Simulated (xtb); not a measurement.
# Geometry relaxation of C$_{6}$H$_{11}$Cl$_{4}$Si$_{4}$ (charge +1) (part 1 of 4)

- system: C$_{6}$H$_{11}$Cl$_{4}$Si$_{4}$, charge +1
- method: GFN1-xTB (xtb 6.7.1)

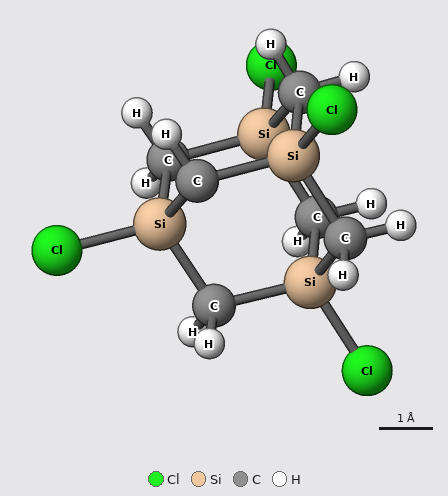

Figure 1. The structure as given in the input (ball-and-stick view, seen at a tilt). Bond lengths as drawn: Cl–Si 2.04 Å, C–H 1.09 Å and C–Si 1.90 Å.

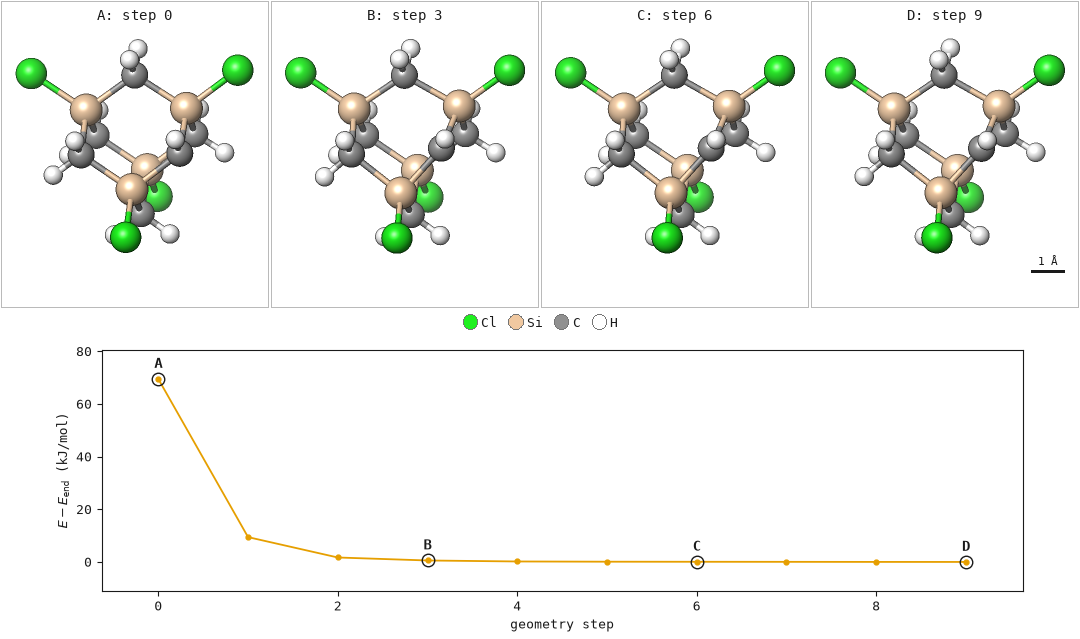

Figure 2. Frames of the relaxation (ball-and-stick view, seen at a tilt) above the curves, on which the letters mark them (steps are counted from 0).

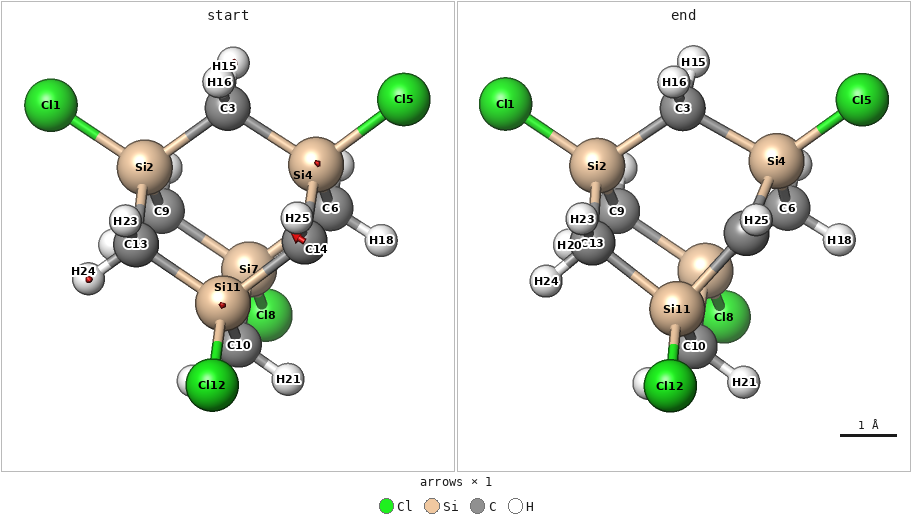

Figure 3. Before (left) and after (right) the relaxation, at one scale (ball-and-stick view, seen at a tilt). The red arrows give the displacements, at true length. Over 9 geometry steps the energy falls by 69.5 kJ/mol. C14 moves most after the best rigid fit: 0.30 Å. Largest moves by element: C 0.30 Å, Si 0.11 Å, H 0.10 Å, Cl 0.07 Å. Distances before and after: C3–Si4 1.902 → 1.950 Å, Si11–Cl12 2.037 → 1.993 Å, C6–Si7 1.902 → 1.942 Å, Cl1–Si2 2.037 → 2.000 Å. Among the angles that change: C3–Si4–C14 108.6° → 94.6°, Si4–C14–Si11 111.3° → 124.4°, Si11–C13–H24 109.9° → 102.4°. (Atoms are counted from 1 in the order of the input.)

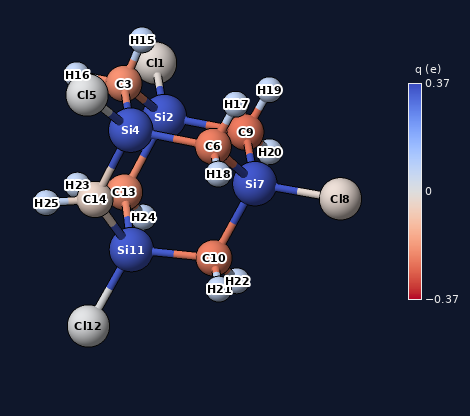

Figure 4. Mulliken charges, as the colour of each atom (ball-and-stick view, seen at a tilt; atoms are numbered from 1 in the order of the input). By element: Cl −0.03 to 0.00, Si +0.34 to +0.35, C −0.24 to −0.04 and H +0.07 to +0.08 e.

The input that produced these results follows, with the program's output.

The input (start.xyz)
```
25
C6H11Cl4Si4
Cl    -3.95835     0.10435     0.00933
Si    -1.92242     0.05041     0.00426
C     -1.21765     1.72001    -0.57396
Si     0.68452     1.69854    -0.58680
Cl     1.40920     3.49744    -1.20893
C      1.26694     0.31199    -1.75175
Si     0.60226    -1.38113    -1.19474
Cl     1.23953    -2.84426    -2.46027
C     -1.29858    -1.30893    -1.17124
C      1.21814    -1.72005     0.57293
Si     0.63531    -0.36782     1.77743
Cl     1.30857    -0.75728     3.65972
C     -1.26597    -0.31281     1.75248
C      1.29741     1.30962     1.17154
H     -1.59191     1.95495    -1.56876
H     -1.57437     2.51764     0.07515
H      0.94064     0.52165    -2.76883
H      2.35474     0.28949    -1.78569
H     -1.67480    -1.12982    -2.17687
H     -1.70188    -2.27377    -0.86901
H      2.30504    -1.77971     0.58136
H      0.86302    -2.69272     0.90864
H     -1.62392     0.44461     2.44749
H     -1.66815    -1.25918     2.10954
H      0.98694     2.09824     1.85458
```

Launch command:
```bash
xtb -c 1 --opt --gfn1 -- start.xyz | tee run.log
```

What the program printed
```
* xtb version 6.7.1
   ID    Z sym.   atoms
    1   17 Cl     1, 5, 8, 12
    2   14 Si     2, 4, 7, 11
    3    6 C      3, 6, 9, 10, 13, 14
    4    1 H      15-25

           -------------------------------------------------
          |                Calculation Setup                |
           -------------------------------------------------

          program call               : xtb -c 1 --opt --gfn1 -- start.xyz
          coordinate file            : start.xyz
          omp threads                :                     1

########################################################################
[WARNING] Please study the warnings concerning your input carefully
-1- prog_main_parseArguments: The use of '--gfn1' is discouraged, please use '--gfn 1' next time
########################################################################

           -------------------------------------------------
          |                 G F N 1 - x T B                 |
           -------------------------------------------------

      * Hamiltonian:
        H0-scaling (s, p, d)           1.850000    2.250000    2.000000
        zeta-weighting                 0.000000
      * Dispersion:
        s8                             2.400000
        a1                             0.630000
        a2                             5.000000
        s9                             0.000000
      * Repulsion:
        kExp                           1.500000
        rExp                           1.000000
      * Coulomb:
        alpha                          2.000000
        third order                    atomic
        anisotropic                    false
      * Halogen bond correction:
        rad-scale                      1.300000
        damping                        0.440000

          ...................................................
          :                      SETUP                      :
          :.................................................:
          :  # basis functions                 126          :
          :  # atomic orbitals                 118          :
          :  # shells                           58          :
          :  # electrons                        78          :
          :  # halogen bonds                     0          :
          :  max. iterations                   250          :
          :  Hamiltonian                  GFN1-xTB          :
          :  restarted?                      false          :
          :  GBSA solvation                  false          :
          :  PC potential                    false          :
          :  electronic temp.          300.0000000     K    :
          :  accuracy                    1.0000000          :
          :  -> integral cutoff          0.2500000E+02      :
          :  -> integral neglect         0.1000000E-07      :
          :  -> SCF convergence          0.1000000E-05 Eh   :
          :  -> wf. convergence          0.2000000E-04 e    :
          :  Broyden damping             0.4000000          :
          :  net charge                          1          :
          :  unpaired electrons                  0          :
          ...................................................

 iter      E             dE          RMSdq      gap      omega  full diag
   1    -43.0689458 -0.430689E+02  0.895E+00    0.76       0.0  T
   2    -42.6853226  0.383623E+00  0.633E+00    0.22       1.0  T
   3    -42.5329662  0.152356E+00  0.447E+00    1.69       1.0  T
   4    -42.9323113 -0.399345E+00  0.260E+00    1.33       1.0  T
   5    -43.0068706 -0.745594E-01  0.194E+00    1.13       1.0  T
   6    -43.0948877 -0.880171E-01  0.130E+00    0.80       1.0  T
   7    -43.1070736 -0.121859E-01  0.115E+00    0.67       1.0  T
   8    -42.9170962  0.189977E+00  0.251E+00    0.06       1.0  T
   9    -42.9053441  0.117522E-01  0.257E+00    0.06       1.0  T
  10    -42.9227541 -0.174100E-01  0.254E+00    0.04       1.0  T
  11    -43.1215488 -0.198795E+00  0.886E-01    0.52       1.0  T
  12    -43.1364381 -0.148893E-01  0.628E-01    0.35       1.0  T
  13    -43.1485682 -0.121301E-01  0.309E-01    0.23       1.0  T
  14    -43.1515354 -0.296723E-02  0.193E-01    0.16       1.0  T
  15    -43.1520519 -0.516478E-03  0.127E-01    0.19       1.0  T
  16    -43.1524361 -0.384218E-03  0.871E-02    0.18       1.0  T
  17    -43.1526770 -0.240857E-03  0.537E-02    0.17       1.0  T
  18    -43.1526967 -0.196843E-04  0.486E-02    0.17       1.0  T
  19    -43.1526835  0.132009E-04  0.412E-02    0.18       1.0  T
  20    -43.1527384 -0.548973E-04  0.182E-02    0.17       1.1  T
  21    -43.1527431 -0.475157E-05  0.104E-02    0.18       1.9  T
  22    -43.1527466 -0.344941E-05  0.415E-03    0.18       4.8  T
  23    -43.1527463  0.264845E-06  0.485E-03    0.18       4.1  T
  24    -43.1527472 -0.860372E-06  0.562E-04    0.18      35.6  T
  25    -43.1527472 -0.351760E-08  0.432E-04    0.18      46.3  T
  26    -43.1527472 -0.676187E-08  0.142E-04    0.18     141.2  T
  27    -43.1527472 -0.845937E-09  0.371E-05    0.18     538.6  T

   *** convergence criteria satisfied after 27 iterations ***

         #    Occupation            Energy/Eh            Energy/eV
      -------------------------------------------------------------
         1        2.0000           -1.0396228             -28.2896
       ...           ...                  ...                  ...
        33        2.0000           -0.5724642             -15.5775
        34        2.0000           -0.5660213             -15.4022
        35        2.0000           -0.5613489             -15.2751
        36        2.0000           -0.5555457             -15.1172
        37        2.0000           -0.5524992             -15.0343
        38        1.9584           -0.5418684             -14.7450
        39        1.9524           -0.5417366             -14.7414 (HOMO)
        40        0.0892           -0.5352976             -14.5662 (LUMO)
        41                         -0.3167848              -8.6202
        42                         -0.2822114              -7.6794
        43                         -0.2817122              -7.6658
        44                         -0.2752618              -7.4903
       ...                                ...                  ...
       118                          1.1101118              30.2077
      -------------------------------------------------------------
                  HL-Gap            0.0064390 Eh            0.1752 eV
             Fermi-level           -0.5382087 Eh          -14.6454 eV

 SCC (total)                   0 d,  0 h,  0 min,  0.078 sec
 SCC setup                      ...        0 min,  0.000 sec (  0.206%)
 Dispersion                     ...        0 min,  0.000 sec (  0.152%)
 classical contributions        ...        0 min,  0.000 sec (  0.067%)
 integral evaluation            ...        0 min,  0.016 sec ( 20.038%)
 iterations                     ...        0 min,  0.036 sec ( 46.039%)
 molecular gradient             ...        0 min,  0.026 sec ( 32.778%)
 printout                       ...        0 min,  0.001 sec (  0.703%)

         :::::::::::::::::::::::::::::::::::::::::::::::::::::
         ::                     SUMMARY                     ::
         :::::::::::::::::::::::::::::::::::::::::::::::::::::
         :: total energy             -42.806701312625 Eh    ::
         :: gradient norm              0.088348031580 Eh/a0 ::
         :: HOMO-LUMO gap              0.175213738413 eV    ::
         ::.................................................::
         :: SCC energy               -43.152747187159 Eh    ::
         :: -> electrostatic           0.066703198699 Eh    ::
         :: repulsion energy           0.370034671676 Eh    ::
         :: dispersion energy         -0.023988797142 Eh    ::
         :: halogen bond corr.         0.000000000000 Eh    ::
         :: add. restraining           0.000000000000 Eh    ::
         :: total charge               1.000000000000 e     ::
         :::::::::::::::::::::::::::::::::::::::::::::::::::::

      -----------------------------------------------------------
     |                   =====================                   |
     |                        A N C O P T                        |
     |                   =====================                   |
     |               Approximate Normal Coordinate               |
     |                Rational Function Optimizer                |
      -----------------------------------------------------------
      -----------------------------------------------------------
     |                   =====================                   |
     |                        A N C O P T                        |
     |                   =====================                   |
     |               Approximate Normal Coordinate               |
     |                Rational Function Optimizer                |
      -----------------------------------------------------------

          ...................................................
          :                      SETUP                      :
          :.................................................:
          :   optimization level            normal          :
          :   max. optcycles                   200          :
          :   ANC micro-cycles                  20          :
          :   degrees of freedom                69          :
          :.................................................:
          :   RF solver                   davidson          :
          :   write xtbopt.log                true          :
          :   linear?                        false          :
          :   energy convergence         0.5000000E-05 Eh   :
          :   grad. convergence          0.1000000E-02 Eh/α :
          :   maxmium RF displ.          1.0000000          :
          :   Hlow (freq-cutoff)         0.1000000E-01      :
          :   Hmax (freq-cutoff)         5.0000000          :
          :   S6 in model hess.         20.0000000          :
          ...................................................

generating ANC from exact Hessian ...
Using Lindh-Hessian (1995)
 Shifting diagonal of input Hessian by    7.2777644048891447E-003
 Lowest  eigenvalues of input Hessian
    0.000000    0.000000    0.000000    0.000000    0.000000    0.000000
    0.010000    0.010040    0.010212    0.011349    0.011351    0.011590
    0.011652    0.011691    0.013590    0.013711    0.014040    0.014718
 Highest eigenvalues
    0.980287    1.023881    1.023910    1.029420    1.034241    1.034538

........................................................................
.............................. CYCLE    1 ..............................
........................................................................

 iter      E             dE          RMSdq      gap      omega  full diag
   1    -43.1527472 -0.431527E+02  0.735E-06    0.18       0.0  T
   2    -43.1527472  0.133134E-09  0.546E-05    0.18     366.4  T
   3    -43.1527472 -0.135095E-09  0.222E-06    0.18    9022.8  T
     SCC iter.                  ...        0 min,  0.004 sec
     gradient                   ...        0 min,  0.026 sec
 * total energy  :   -42.8067013 Eh     change       -0.5078959E-10 Eh
   gradient norm :     0.0883483 Eh/α   predicted     0.0000000E+00 (-100.00%)
   displ. norm   :     0.5430498 α      lambda       -0.3573440E-01
   maximum displ.:     0.3601699 α      in ANC's #34, #29, #20, ...

........................................................................
.............................. CYCLE    2 ..............................
........................................................................

 iter      E             dE          RMSdq      gap      omega  full diag
   1    -43.1609628 -0.431610E+02  0.341E-01    0.49       0.0  T
   2    -43.1480523  0.129105E-01  0.629E-01    0.22       1.0  T
   3    -43.1625176 -0.144653E-01  0.211E-01    0.47       1.0  T
   4    -43.1637926 -0.127504E-02  0.949E-02    0.41       1.0  T
   5    -43.1639842 -0.191594E-03  0.400E-02    0.38       1.0  T
   6    -43.1640201 -0.359259E-04  0.135E-02    0.37       1.5  T
   7    -43.1640236 -0.343526E-05  0.543E-03    0.37       3.7  T
   8    -43.1640242 -0.621632E-06  0.200E-03    0.37      10.0  T
   9    -43.1640243 -0.145469E-06  0.320E-04    0.37      62.5  T
  10    -43.1640243 -0.162809E-08  0.840E-05    0.37     238.0  T
  11    -43.1640243 -0.103888E-09  0.552E-05    0.37     362.3  T
     SCC iter.                  ...        0 min,  0.014 sec
     gradient                   ...        0 min,  0.027 sec
 * total energy  :   -42.8295820 Eh     change       -0.2288072E-01 Eh
   gradient norm :     0.0325517 Eh/α   predicted    -0.2313631E-01 (   1.12%)
   displ. norm   :     0.3150864 α      lambda       -0.5317378E-02
   maximum displ.:     0.1913134 α      in ANC's #34, #9, #11, ...

........................................................................
.............................. CYCLE    3 ..............................
........................................................................
```

Cost: the xtb run behind this (25 atoms in its input) took 0.67 s of wall time on one thread of Intel Xeon 6975P-C (Granite Rapids). The host was shared, so the time is rough.
